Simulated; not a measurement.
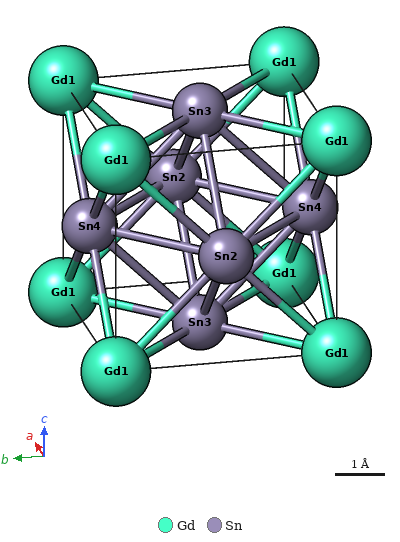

Figure 1. The input geometry (ball-and-stick view of the cell of the calculation, seen at an oblique angle; atoms are numbered from 1 in the order of the input).

## Single-point calculation, with input and output: GdSn3

- system: GdSn3 (Pm-3m, 4 atoms in the cell)
- method: DFT LDA+U, scalar-relativistic, plane waves, PAW, Ueff = 6 eV on Gd f, spin-polarised

It belongs to a series of runs on one base structure; here: coarse mesh, to find the state of the open shells. Figures and captions count atoms from 1; the log counts them from 0 in places.

Input:
```yaml
crystal:
  lattice:
    - [4.6700005655, 0.0, 0.0]
    - [0.0, 4.6700005655, 0.0]
    - [0.0, 0.0, 4.6700005655]
  atoms:
    - { symbol: Gd, position: [0.0, 0.0, 0.0], spin: 7.0 }
    - { symbol: Sn, position: [0.0, 0.5, 0.5] }
    - { symbol: Sn, position: [0.5, 0.5, 0.0] }
    - { symbol: Sn, position: [0.5, 0.0, 0.5] }
basis:
  ecutwfc: 420
  ecutrho_ratio: 4
kpoints:
  mp_grid: { grid: [3, 3, 3] }
hamiltonian:
  xc: lda
  hubbard: { sites: [{ species: Gd, l: f, u_eff: 6.0 }] }
scf:
  occupations: { method: gaussian, width: 0.05 }
output:
  forces: true
  stress: true
  eigenvalues: true
  populations: true
  hubbard: { sites: [{ species: Gd, l: f }] }
magnetization:
  spin_polarized: true
```

Launch command:
```bash
dft run input.yaml --threads 4 --pin off --max-ram 9216MiB --backend cpu --events-out ev --progress --plain --runs-dir out
```

What the program printed:
```
Gd: projections on atomic orbitals take those of the free atom [Kr 4d10] 4f7 5s2 5p6 5d1 6s2, of charge +0.00 (hamiltonian.pseudopotentials.projection_atoms); the dataset's partial waves leave at most 2.5e-4 of an orbital's norm unspanned inside its sphere
Sn: projections on atomic orbitals take those of the free atom [Kr] 4d10 5s2 5p2, of charge +0.00 (hamiltonian.pseudopotentials.projection_atoms); the dataset's partial waves leave at most 5.0e-6 of an orbital's norm unspanned inside its sphere
Engine: dft, aarch64-unknown-linux-gnu
Pseudopotentials: kind: paw
Pseudopotential: Gd, paw, valence charge 18, recommended cutoff 420 eV (normal), Gd.paw
Pseudopotential: Sn, paw, valence charge 14, recommended cutoff 420 eV (normal), Sn.paw
Functional definition: SPW92
  exchange = slater_x
  correlation = pw_c
Crystal: 4 atoms, lattice volume = 101.848 Å³
Basis set: ecut = 420 eV, 1935 PW (Γ)
Bands: 41, of which v1, the nominal top of the filled ones, is band 30 counted from 1 (29 counted from 0)
Symmetry: 48 space group operations
Space group: Pm-3m (ITA 221), of the structure as read, at distance tolerance 4.7e-5 Å
Magnetic group: BNS 221.92 (UNI 1594), of the structure as read, at distance tolerance 4.7e-5 Å
k-points: 4 of 27
Non-local potential: Gd, projectors of the file, l = 0: 3, l = 1: 2, l = 2: 2, l = 3: 3
Non-local potential: Sn, projectors of the file, l = 0: 2, l = 1: 2, l = 2: 2, l = 3: 2
PAW form: soft (Blöchl's): semilocal exchange-correlation on the pseudo side does not see the compensation charge
PAW frozen core: Gd, regenerated for the run's functional, and the local potential with it (the file was generated under x = pbe(κ = 0.804, μ = 0.2195149727645171), c = pbe(β = 0.06672455060314922))
PAW frozen core: Sn, regenerated for the run's functional, and the local potential with it (the file was generated under x = pbe(κ = 0.804, μ = 0.2195149727645171), c = pbe(β = 0.06672455060314922))
PAW one-centre angular grid: Gd, 590 points (default); XC on 64 Gauss nodes
PAW one-centre angular grid: Sn, 590 points (default); XC on 64 Gauss nodes
Initial density: superposition of atomic densities (chi_scale 0.1, normalization cell, long waves kept (reshape's long-wave potential 0.00 eV rms))
Starting moments: Σ|m| = 7 μB on 1 of 4 sites
Initial wavefunctions: pseudopotential atomic-orbital guess
Functional: x = slater, c = lda
SCF iter   1: F=—  HF=-26768.106135 eV  |F-HF|=—  |Δ(HF+E_count)|=         —  Δρ=2.26e-2 (↑2.26e-2 ↓2.21e-2)  dr2=3.61e0  dr2_m=1.56e-1  M=6.815 μB ∫|m|=7.102 μB  β_m=0.30  ethr=3.10e-3  ⟨swp⟩=7.6  Hψ=1328  notcnv=0  defer=1
Mixer restart at iter 1: flushing history
preconditioner: auto → Resta (q_TF=auto, 2.498 Å⁻¹)  ε∞=3.8  [insulator: Δε(μ)=0.270 eV  Ē_g=16.792 eV  σ=0.050 eV  W_gap=0.58  n_scr=26 (ndim 8)  ℏωp=28.0 eV  f_vac=0.000  D(μ)=4.91/eV (n_scr^D=32)  ε∞_Penn≈3.8]
spin=Collinear: Resta preconditioning applied to the charge; magnetization (m = ρ↑ − ρ↓) channel mixes plain (no charge-response kernel on spin).
SCF iter   2: F=—  HF=-26767.296746 eV  |F-HF|=—  |Δ(HF+E_count)|=   8.09e-1  Δρ=1.86e-2 (↑1.29e-2 ↓1.86e-2)  dr2=1.07e0  dr2_m=1.15e-1  M=6.815 μB ∫|m|=7.142 μB  β_m=0.49  ethr=3.10e-3  ⟨swp⟩=3.1  Hψ=519  notcnv=0  defer=26
SCF iter   3: F=—  HF=-26767.260038 eV  |F-HF|=—  |Δ(HF+E_count)|=   3.67e-2  Δρ=9.40e-3 (↑5.85e-3 ↓9.40e-3)  dr2=5.20e-2  dr2_m=4.52e-2  M=6.815 μB ∫|m|=7.218 μB  β_m=0.65  ethr=1.78e-3  ⟨swp⟩=3.8  Hψ=675  notcnv=0  defer=28
SCF iter   4: F=—  HF=-26767.379731 eV  |F-HF|=—  |Δ(HF+E_count)|=   1.20e-1  Δρ=5.61e-3 (↑8.50e-4 ↓5.61e-3)  dr2=3.68e-2  dr2_m=7.09e-3  M=6.846 μB ∫|m|=7.269 μB  β_m=0.76  ethr=8.67e-5  ⟨swp⟩=2.5  Hψ=660  notcnv=0  defer=28
SCF iter   5: F=—  HF=-26767.426552 eV  |F-HF|=—  |Δ(HF+E_count)|=   4.68e-2  Δρ=1.21e-3 (↑1.07e-3 ↓1.21e-3)  dr2=2.42e-3  dr2_m=9.06e-4  M=7.031 μB ∫|m|=7.238 μB  β_m=0.85  ethr=6.13e-5  ⟨swp⟩=2.9  Hψ=665  notcnv=0  defer=28
SCF iter   6: F=—  HF=-26767.428229 eV  |F-HF|=—  |Δ(HF+E_count)|=   1.68e-3  Δρ=5.69e-4 (↑4.42e-4 ↓5.69e-4)  dr2=2.93e-4  dr2_m=2.01e-4  M=7.100 μB ∫|m|=7.230 μB  β_m=0.92  ethr=4.04e-6  ⟨swp⟩=2.1  Hψ=615  notcnv=0  defer=27
SCF iter   7: F=—  HF=-26767.428985 eV  |F-HF|=—  |Δ(HF+E_count)|=   7.56e-4  Δρ=1.16e-4 (↑6.86e-5 ↓1.16e-4)  dr2=2.40e-5  dr2_m=4.04e-6  M=7.152 μB ∫|m|=7.232 μB  β_m=0.96  ethr=4.88e-7  ⟨swp⟩=2.0  Hψ=605  notcnv=0  defer=27
SCF iter   8: F=—  HF=-26767.428993 eV  |F-HF|=—  |Δ(HF+E_count)|=   8.49e-6  Δρ=2.46e-5 (↑2.06e-5 ↓2.46e-5)  dr2=8.14e-7  dr2_m=3.54e-7  M=7.153 μB ∫|m|=7.231 μB  β_m=0.98  ethr=4.00e-8  ⟨swp⟩=2.1  Hψ=569  notcnv=0  defer=27
SCF iter   9: F=—  HF=-26767.428994 eV  |F-HF|=—  |Δ(HF+E_count)|=   7.37e-7  Δρ=3.50e-6 (↑3.50e-6 ↓2.79e-6)  dr2=2.55e-8  dr2_m=3.75e-9  M=7.154 μB ∫|m|=7.231 μB  β_m=0.94  ethr=1.36e-9  ⟨swp⟩=2.4  Hψ=576  notcnv=0  defer=27
SCF iter  10: F=-26767.428994 eV  HF=-26767.428994 eV  |F-HF|=7.97e-10  |Δ(HF+E_count)|=   1.75e-9  Δρ=1.05e-6 (↑1.05e-6 ↓6.96e-7)  dr2=2.16e-9  dr2_m=4.49e-10  M=7.154 μB ∫|m|=7.231 μB  ethr=4.26e-11  ⟨swp⟩=8.6  Hψ=1449  notcnv=0
SCF 1 converged in 10 iterations: F = -26767.428994 eV  dr2 = 2.16e-9
  greatest PAW one-centre occupation: 0.997 electrons in one spin orbital (limit 2), on the Gd atom at site 0 (counted from 0), in its partial waves of l = 0
```

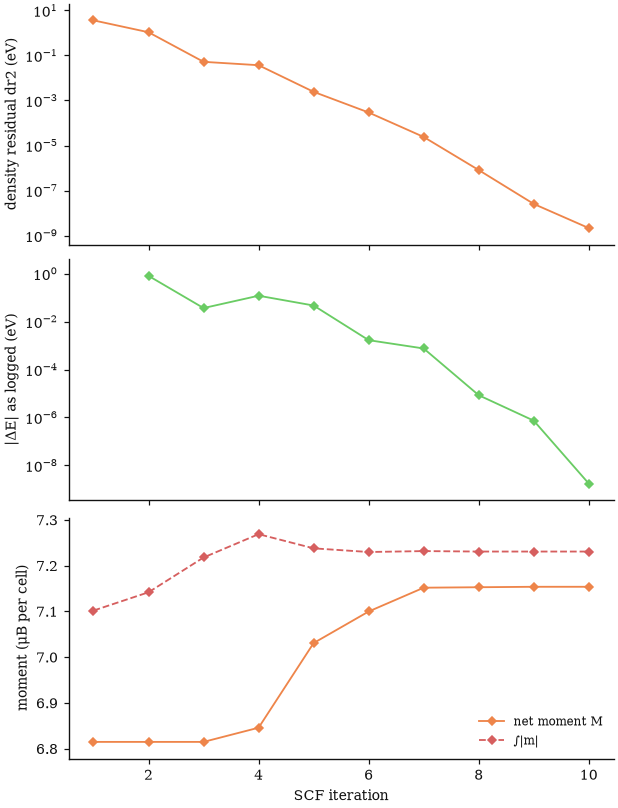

Figure 2. Convergence of the self-consistent field: density residual dr2, size of the energy change and magnetic moment against the SCF iteration. The residual falls at every step. The net moment goes from 6.8 to 7.2 μB per cell.

```
SCF converged after 10 iterations
Magnetization: 7.1542 μB (33.5771 up, 26.4229 down)
Absolute magnetization: 7.2314 μB (∫|ρ↑−ρ↓|, with the PAW one-centre terms)
Spin contamination: 0.0281 ħ² per cell (⟨S²⟩ above its minimum at these occupations)
Per-site moments (μB) at R_I (Å): [(7.097367749105624, 1.3621529905541505), (-0.005401520065781539, 1.3621529905541505), (-0.0054015200657804106, 1.3621529905541505), (-0.005401520065782222, 1.3621529905541505)]
Free energy (F): -26767.428994 eV
Harris-Foulkes:  -26767.428994 eV  (|F-HF|=7.97e-10)
Internal energy: -26767.420088 eV  (E = F + TS)
E sigma→0 (E₀):  -26767.424541 eV
Entropy (-TS):   -0.008906 eV (-2.226 meV/atom)
Fermi energy:    13.352668 eV
--- Per-component energies (eV) ---
  E_band       = -215.817225
  E_kinetic    = 970.970452
  E_local      = -4241.861966  (includes V_loc(G=0)·N_el)
  E_nonlocal   = 208.656442
  E_hartree    = 2295.861044
  E_xc         = -1371.275192
  E_vxc        = -552.080670  (∫ρ·V_xc dr)
  E_hubbard    = 0.116708  (on-site DFT+U / exact-exchange correction)
  E_vhub       = -20.863111  (the Hubbard potential's part of the band-sum identity)
  E_paw        = -18229.019672  (= ΣΔE_a)
  E_vpaw       = -1172.361455  (= ΣTr[D̂ρ^β])
  E_aug_tail   = -0.000001  (compensation charges beyond the density's cutoff)
  E_ewald      = -6403.421632
  E_core_change = 2.553728  (= ΣΔE_core)
  E_smearing   = -0.008906  (= −TS)
  E_closure    = -0.000000  (closes the sum)
  Σ components = -26767.428994   (vs F -26767.428994, Δ=0.00e0)
--- Forces (eV/Å), atoms counted from 1 ---
  atom   1  Gd    -0.00000000     0.00000000     0.00000000
  atom   2  Sn     0.00000000     0.00000000     0.00000000
  atom   3  Sn    -0.00000000    -0.00000000     0.00000000
  atom   4  Sn    -0.00000000    -0.00000000     0.00000000
  max |Σ_I F_I| component: 4.25e-29 eV/Å
--- Stress (GPa, compression-positive) ---
       -3.335488       0.000000       0.000000
        0.000000      -3.335488       0.000000
        0.000000       0.000000      -3.335488
  P = ⅓ Tr σ = -3.3355 GPa (-33.355 kbar)
--- Band table (eV; the first three rows and the last of 8) ---
  k-point 0 ↑: bands = ["-32.9378", "-10.3264", "-10.3264", "-10.3264", "-8.6590", "-8.6532", "-8.6532", "-8.6532", "-8.5074", "-8.5074", "-8.4762", "-8.4762", "-8.4605", "-8.4605", "-8.4605", "-8.3685", "-8.3685", "-8.3685", "-8.3370", "1.8871", "4.3000", "4.3000", "4.3000", "4.3051", "4.3051", "4.3051", "4.3143", "7.4603", "7.4603", "9.8838", "9.8838", "9.8838", "13.9390", "13.9390", "13.9390", "14.2249", "14.6431", "14.6431", "14.8254", "14.8254", "14.8254"]
  k-point 1 ↑: bands = ["-32.9374", "-10.3694", "-10.3419", "-10.3419", "-8.6462", "-8.6087", "-8.5826", "-8.5826", "-8.5130", "-8.4931", "-8.4825", "-8.4675", "-8.4641", "-8.4466", "-8.4466", "-8.4339", "-8.4339", "-8.3691", "-8.3685", "2.7001", "4.2801", "4.2962", "4.3036", "4.3036", "4.3133", "4.3133", "4.3135", "5.1850", "8.0166", "9.9746", "9.9746", "11.3281", "11.6839", "12.7799", "12.7799", "14.0358", "14.7451", "15.1266", "15.7686", "15.7686", "17.3386"]
  k-point 2 ↑: bands = ["-32.9370", "-10.3710", "-10.3589", "-10.3558", "-8.5986", "-8.5935", "-8.5680", "-8.5518", "-8.5393", "-8.4998", "-8.4911", "-8.4558", "-8.4538", "-8.4480", "-8.4465", "-8.4411", "-8.4298", "-8.4238", "-8.3770", "3.4198", "4.2787", "4.2847", "4.3057", "4.3059", "4.3114", "4.3132", "4.3143", "5.6081", "5.9670", "9.3061", "10.4975", "11.0448", "11.5207", "13.3702", "13.4044", "13.9590", "14.0631", "14.8543", "16.2756", "17.0760", "17.1185"]
  k-point 3 ↓: bands = ["-29.9734", "-8.6507", "-8.6084", "-8.5781", "-8.5781", "-8.5447", "-8.5447", "-8.5226", "-8.5033", "-8.4980", "-8.4980", "-8.4710", "-8.4710", "-8.4061", "-8.4061", "-8.3594", "-8.0998", "-8.0998", "-8.0328", "4.1408", "5.8212", "5.8212", "8.4537", "10.0442", "10.0442", "10.4768", "14.6406", "14.6406", "15.1120", "15.1351", "15.2735", "15.2735", "15.3535", "15.3758", "15.5013", "15.5013", "16.0042", "16.0042", "17.2747", "17.2747", "17.5255"]
Occupation matrices written to [file]
--- Löwdin populations: 4 sites ---
  site symbol       q [e]    m [muB]
     0     Gd     17.8932     7.1890
     1     Sn     13.9975    -0.0124
     2     Sn     13.9975    -0.0124
     3     Sn     13.9975    -0.0124
  spilling = 0.001905 (of n_electrons = 60.000000)
--- Occupation matrices: 1 shell (run DFT+U table (all-electron-ortho-atomic); ε = 9.06e-5) ---
  Gd0 f_4F: site group Oh (m-3m)
  Gd0 f_4F up     Tr n = 6.9965  λ = 0.999 0.999 0.999 1.000 1.000 1.000 1.000  [3× z(x2-y2) 0.33 (T2u 1.00) T2u(1.00) | 4× z3 0.25 (T1u 0.75) T1u(0.75)]
  Gd0 f_4F dn     Tr n = 0.0357  λ = 0.002 0.003 0.003 0.003 0.008 0.008 0.008  [xyz 1.00 (A2u 1.00) A2u(1.00) | 3× z3 0.33 (T1u 1.00) T1u(1.00) | 3× z(x2-y2) 0.33 (T2u 1.00) T2u(1.00)]
  Tr n, λ and their labels are of the run-group-symmetrised matrices; stabiliser: 48 of 96 elements of G0×{1,Θ} (closed), max defect 3.9e-15 at τ = 1.9e-5
```

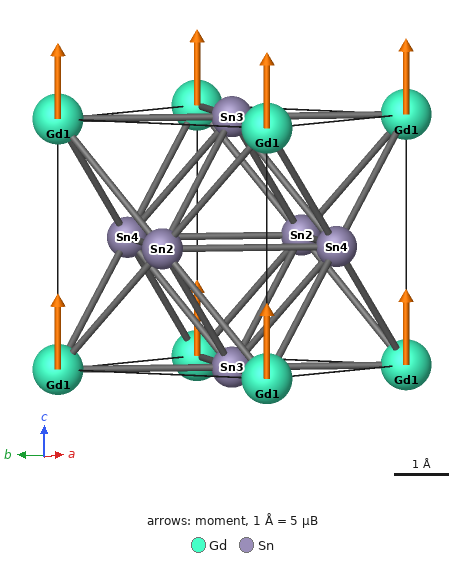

Figure 3. Magnetic moments of the sites as orange arrows (ball-and-stick view of the cell of the calculation, seen at an oblique angle; atoms are numbered from 1 in the order of the input); small moments hardly show. The run is collinear, so the axis drawn is arbitrary. Site moments: Gd1 (7.10 μB). They are counted near the atoms and needn't add up to the moment of the cell.

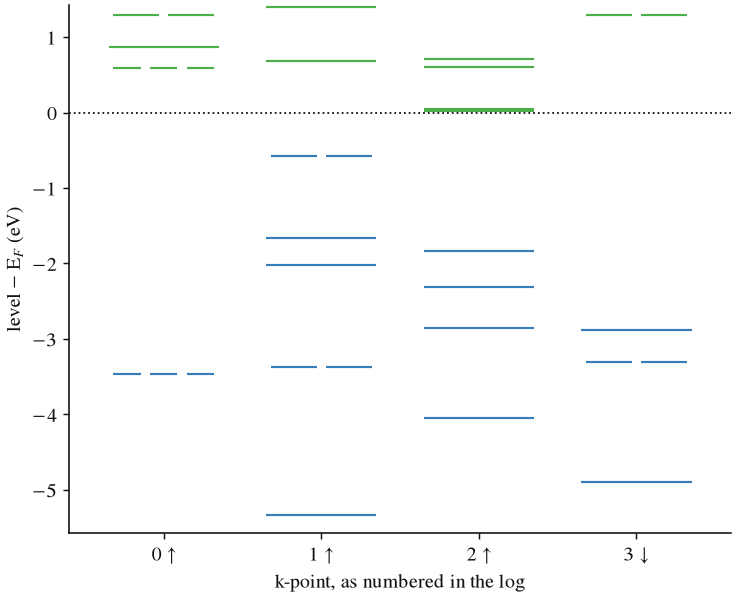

Figure 4. Kohn–Sham levels near the Fermi level (dotted) at the few k-points that the log prints; levels within 0.02 eV of each other stand side by side. The system is metallic on the full mesh.

Summary:

- outcome: converged
- space group (tolerance 0.01 Å): Pm-3m (221)
- electrons treated: 60
- free energy: −26767.4290 eV
- Fermi energy: 13.353 eV
- gap on the k-point mesh: none (metallic)
- net moment of the cell: 7.15 μB
- integrated absolute moment: 7.23 μB
- pressure: −3.34 GPa
- largest force (length of the vector): under 0.001 eV/Å
- hardware: 4 threads of Arm Neoverse V1, 24 GiB of memory available, shared host
- wall time: 2.1 s (CPU time 6.5 s)
- peak memory: 0.41 GiB

Notes:

DFT+U on an f shell has many self-consistent states, and spin–orbit coupling is left out here.
